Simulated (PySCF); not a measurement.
# C₄H₇NOP+: first hyperpolarisability

Aim: compute the first hyperpolarisability of C₄H₇NOP+ (`N[PH2+]c1ccoc1`).

Programs: PySCF 2.14.0, with routines of our own; each step states its level. All values are computed. Atoms count from 0.

## 1. The system as given

14 atoms, charge 1, multiplicity 1; geometry from: GFN2-xTB.

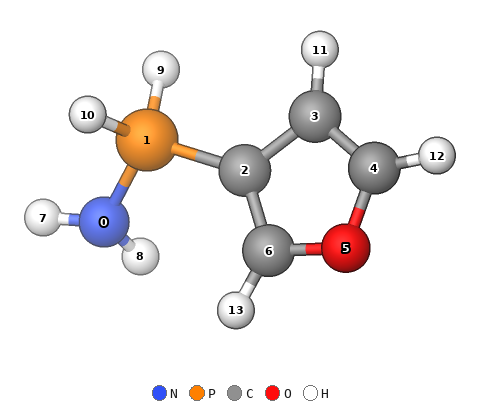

The starting geometry (nitrogen blue, phosphorus orange, carbon grey, oxygen red, hydrogen white).

## 2. Geometry optimisation at PBE0-D3(BJ)/def2-SVP

The job: settings as JSON, then the geometry in Å.

```
{"job": {"xc": "PBE0", "basis": "def2-SVP", "d3": "d3bj", "grid": 1, "kind": "geom"}, "charge": 1, "multiplicity": 1}
N      2.383859    -0.388551     0.281158
P      1.334878     0.563308    -0.532960
C     -0.312905     0.044496    -0.181150
C     -1.498258     0.836965    -0.271643
C     -2.513441    -0.001093     0.067369
O     -2.042771    -1.223233     0.349049
C     -0.733869    -1.215649     0.201310
H      3.372296    -0.323882     0.059774
H      2.224905    -0.537062     1.272698
H      1.426321     1.923655    -0.278933
H      1.688085     0.416162    -1.856295
H     -1.567655     1.870050    -0.543416
H     -3.571567     0.156575     0.143452
H     -0.190556    -2.122215     0.387522
```

Run with:

```
$ OMP_NUM_THREADS=1 python excited_run.py task.json out
```

One launch serves the whole session: the jobs run in the order shown.

What it wrote:

```text
step   0  E = -626.93120587  max force = 0.015874
step   1  E = -626.93422893  max force = 0.004359
step   2  E = -626.93437671  max force = 0.002011
step   3  E = -626.93439584  max force = 0.003571
step   4  E = -626.93443879  max force = 0.001094
step   5  E = -626.93445885  max force = 0.001106
step   6  E = -626.93448032  max force = 0.000755
step   7  E = -626.93449429  max force = 0.000667
step   8  E = -626.93449896  max force = 0.000330
optimisation converged
```

It took 34 s on 1 thread of Intel Xeon 6975P-C, shared host; peak memory 0.74 GiB.

The steps of the relaxation:

| step | energy from step 0 (eV) | largest force component (eV/Å) |
| --- | --- | --- |
| 0 | 0.0000 | 0.8163 |
| 1 | -0.0823 | 0.2241 |
| 2 | -0.0863 | 0.1034 |
| 3 | -0.0868 | 0.1836 |
| 4 | -0.0880 | 0.0563 |
| 5 | -0.0885 | 0.0569 |
| 6 | -0.0891 | 0.0388 |
| 7 | -0.0895 | 0.0343 |
| 8 | -0.0896 | 0.0170 |

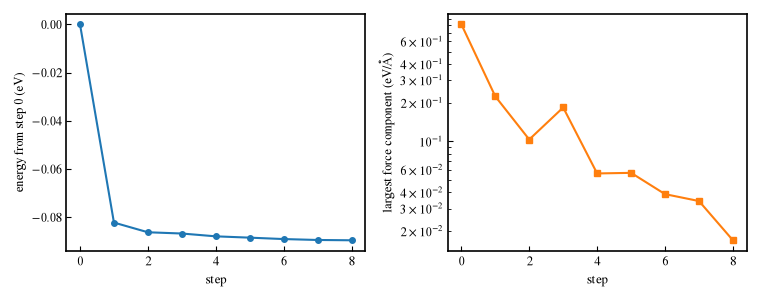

Energy and force, step by step.

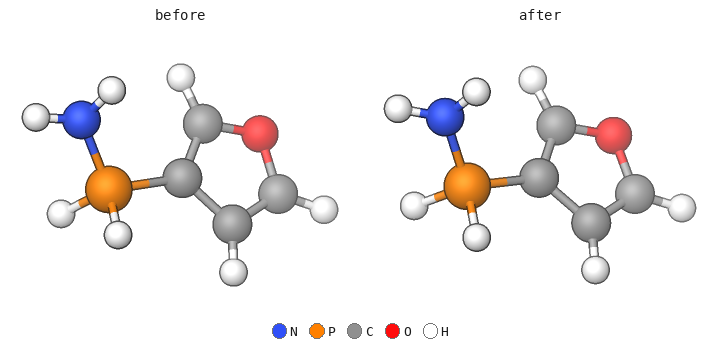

Before and after, at one scale.

Close pairs (by a distance rule), those that changed most:

| bond | before (Å) | after (Å) | change (Å) |
| --- | --- | --- | --- |
| P1–H10 | 1.378 | 1.411 | +0.033 |
| P1–H9 | 1.387 | 1.417 | +0.030 |
| C3–H11 | 1.070 | 1.088 | +0.018 |
| C6–H13 | 1.073 | 1.089 | +0.015 |
| C4–H12 | 1.073 | 1.087 | +0.015 |
| P1–C2 | 1.763 | 1.748 | -0.015 |
| C4–O5 | 1.340 | 1.354 | +0.014 |
| C2–C3 | 1.429 | 1.440 | +0.011 |

The next job starts from the end point, and lists it.

| at the end point | value |
| --- | --- |
| point group (found at 0.08 Å tolerance) | C1 |
| rotational constants (GHz, main isotopes) | 5.974, 1.389, 1.180 |

## 3. First hyperpolarisability: quadratic response CAM-B3LYP/def2-SVPD

The job: settings as JSON, then the geometry in Å.

```
{"job": {"kind": "beta", "xc": "CAM-B3LYP", "basis": "def2-SVPD", "wavelengths": [1550, 1064, 694.3]}, "charge": 1, "multiplicity": 1}
N      2.307606    -0.451501     0.342197
P      1.287764     0.403765    -0.615729
C     -0.365838    -0.093982    -0.342278
C     -1.551560     0.722569    -0.353429
C     -2.571526    -0.138405    -0.099676
O     -2.096904    -1.396064     0.062567
C     -0.783224    -1.383078    -0.083379
H      3.280399    -0.574253     0.071209
H      2.143672    -0.482680     1.345996
H      1.308003     1.814028    -0.478342
H      1.769612     0.179408    -1.922805
H     -1.631193     1.794571    -0.521758
H     -3.646951    -0.012300    -0.002210
H     -0.256455    -2.329748     0.022436
```

Method: quadratic response CAM-B3LYP/def2-SVPD first hyperpolarisability, Taylor convention, gas phase.

What it wrote:

```text
coarse grid: 12456 points
cycle   1  E = -627.0965403057  dE =  1.793e+00  |g| = 5.340e-01  |ddm| = 6.571e+00
cycle   2  E = -627.1022885379  dE = -5.748e-03  |g| = 5.846e-01  |ddm| = 1.667e+00
cycle   3  E = -627.1666216043  dE = -6.433e-02  |g| = 1.116e-01  |ddm| = 7.511e-01
cycle   4  E = -627.1686833983  dE = -2.062e-03  |g| = 4.250e-02  |ddm| = 1.819e-01
cycle   5  E = -627.1690696213  dE = -3.862e-04  |g| = 1.221e-02  |ddm| = 8.409e-02
cycle   6  E = -627.1691073958  dE = -3.777e-05  |g| = 2.418e-03  |ddm| = 2.856e-02
cycle   7  E = -627.1691089714  dE = -1.576e-06  |g| = 7.364e-04  |ddm| = 5.840e-03
final grid: 116568 points
cycle   8  E = -627.2616449617  dE = -2.758e-05  |g| = 3.647e-03  |ddm| = 7.219e-02
cycle   9  E = -627.2616448209  dE =  1.408e-07  |g| = 3.948e-03  |ddm| = 1.145e-02
cycle  10  E = -627.2616479885  dE = -3.168e-06  |g| = 4.781e-04  |ddm| = 4.403e-03
cycle  11  E = -627.2616480278  dE = -3.930e-08  |g| = 2.016e-04  |ddm| = 8.395e-04
cycle  12  E = -627.2616480364  dE = -8.543e-09  |g| = 7.075e-05  |ddm| = 3.639e-04
cycle  13  E = -627.2616480375  dE = -1.163e-09  |g| = 1.101e-05  |ddm| = 1.232e-04
cycle  14  E = -627.2616480376  dE = -4.286e-11  |g| = 4.028e-06  |ddm| = 2.888e-05
converged SCF energy = -627.2616480376

Lowest singlets (eV, f): 5.3473 0.0509  6.5179 0.0350  6.7577 0.0286

First hyperpolarisability (au)
process     nm      |vector|   parallel      HRS      DR
static         -      266.53    -156.17     102.89     6.6
shg       1550.0      286.21    -168.04     110.42   6.668
eope      1550.0      272.80    -159.95          -       -
shg       1064.0      311.88    -183.51     120.23   6.762
eope      1064.0      280.17     -164.4          -       -
shg        694.3      403.85    -238.72     155.46   7.099
eope       694.3      300.80    -176.83          -       -
```

It took 25 s on 1 thread of Intel Xeon 6975P-C, shared host; peak memory 0.88 GiB.

## 4. Outcome

| quantity | value |
| --- | --- |
| point group | C1 |
| rotational constants (main isotopes) | 5.97, 1.39, 1.18 GHz |
| β vector (step 3, quadratic response CAM-B3LYP/def2-SVPD) | static 267, SHG 1550.0 nm 286, SHG 1064.0 nm 312, SHG 694.3 nm 404 au |

Relaxing lowered the energy by 0.090 eV in 8 steps; the close pair that moved most is P1–H10, from 1.378 to 1.411 Å. β grows from 267 au (static) to 404 au for doubling at 694.3 nm: normal dispersion, which grows as twice the photon energy moves toward the bright states.
